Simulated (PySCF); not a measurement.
# ZrO2 (SMILES [O]=[Zr]=[O]): BLYP/def2-TZVP (core potential)

What is the vertical singlet–triplet gap of ZrO2 at BLYP/def2-TZVP (core potential)? Input form: a Python script.

The calculation is run with PySCF 2.14.0.

1 further run of the same task is left out (set aside as unsound or not needed). Runs told in other sessions of the task aren't counted.

## 1. The system as given

The species is ZrO2 (3 atoms), meant as a singlet with charge 0. As SMILES, `[O]=[Zr]=[O]`. The shape is that of a PBE0-D4/def2-TZVP optimisation.

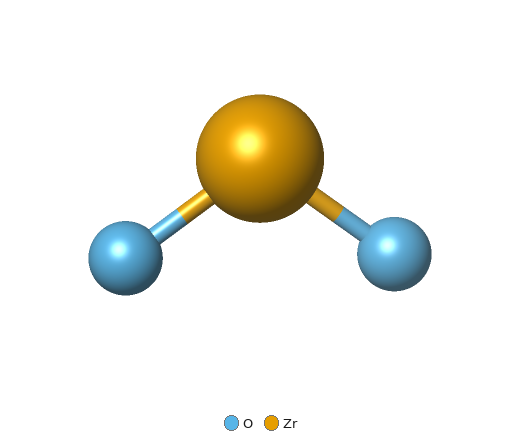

Viewed from a chosen angle; oxygen blue, zirconium amber.

## 2. A single-point energy at BLYP/def2-TZVP (core potential)

The input, run.py:

```python
from pyscf import gto, dft

molecule = gto.Mole()
molecule.atom = '''
O        0.654500       1.252500       0.388400
Zr       0.348500      -0.481700       0.351800
O       -1.003000      -0.770800      -0.740100
'''
molecule.charge = 0
molecule.basis = 'def2-tzvp'
molecule.verbose = 3
molecule.max_memory = 1860
molecule.ecp = {'Zr': 'def2-svp'}
molecule.build()

mf = dft.RKS(molecule)
mf.xc = 'blyp'
mf.grids.level = 5
mf.conv_tol = 1e-10
mf.kernel()
if not mf.converged:
    mf = mf.newton().run(mf.mo_coeff, mf.mo_occ)

etot = mf.e_tot
print(f'total energy: {etot:.8f} hartree')
```

Launch:

```sh
$ OMP_NUM_THREADS=1 python run.py
```

Output:

```text
converged SCF energy = -197.591720456685
total energy: -197.59172046 hartree
```

Wall time 11 s (1 thread of Arm Neoverse V2, shared host); peak memory 0.5 GiB.

## 3. The triplet at the same level

The input, calc.py:

```python
from pyscf import gto, dft

mol = gto.M(
    atom='O 0.654500 1.252500 0.388400; Zr 0.348500 -0.481700 0.351800; O -1.003000 -0.770800 -0.740100',
    basis='def2-tzvp',
    verbose=3,
    spin=2,
    max_memory=1860,
    ecp={'Zr': 'def2-svp'},
)

mf = dft.UKS(mol)
mf.xc = 'blyp'
mf.conv_tol = 1e-10
mf.grids.level = 5
mf.kernel()
if not mf.converged:
    mf = mf.newton().run(mf.mo_coeff, mf.mo_occ)

e_tot = mf.e_tot
print('E(%s) = %.9f' % ('BLYP', e_tot))
```

Launch:

```sh
$ OMP_NUM_THREADS=1 python calc.py
```

Output:

```text
WARN: HOMO -0.455386191499617 >= LUMO -0.619390072691839

WARN: HOMO -0.0366449172212491 >= LUMO -0.080754136471299

WARN: HOMO -0.154564994852652 >= LUMO -0.23549846519164

WARN: HOMO -0.143532944042484 >= LUMO -0.270299164026277

WARN: HOMO -0.152394702697482 >= LUMO -0.239349764900393

WARN: HOMO -0.153179916132327 >= LUMO -0.241703516270391

WARN: HOMO -0.153529020079191 >= LUMO -0.242524926343073

WARN: HOMO -0.154527802426831 >= LUMO -0.242711084016833

WARN: HOMO -0.15443629694099 >= LUMO -0.242735008001123

WARN: HOMO -0.154390499016355 >= LUMO -0.242665978855534

WARN: HOMO -0.154391848008377 >= LUMO -0.24265499088574

WARN: HOMO -0.154392823416426 >= LUMO -0.242658906871721

WARN: HOMO -0.154391853609177 >= LUMO -0.242658183898424

WARN: HOMO -0.15439220498066 >= LUMO -0.242656381233967

converged SCF energy = -197.520857572275  <S^2> = 2.0075318  2S+1 = 3.005017
E(BLYP) = -197.520857572
```

Wall time 19 s (1 thread of Arm Neoverse V2, shared host); peak memory 0.51 GiB.

## 4. What came out

At BLYP/def2-TZVP (core potential):

| quantity | value |
| --- | --- |
| singlet: total energy | -197.59172 Eh |
| singlet: dipole moment | 7.32 D |
| singlet: HOMO energy | -5.22 eV |
| singlet: LUMO energy | -3.66 eV |
| singlet: HOMO–LUMO gap | 1.56 eV |
| triplet: total energy | -197.52086 Eh |
| triplet: dipole moment | 3.27 D |
| triplet: HOMO energy (highest over α and β) | -4.20 eV |
| triplet: ⟨S²⟩ | 2.008 |
| vertical energy of the triplet above the singlet | 1.928 eV |

At this shape the triplet lies 1.93 eV (186 kJ/mol) above the singlet. Mulliken charges (singlet) run from -0.58 on O1 to +1.15 on Zr2; they depend strongly on the basis. Mulliken charges (triplet) run from -0.43 on O1 to +0.86 on Zr2; they depend strongly on the basis.
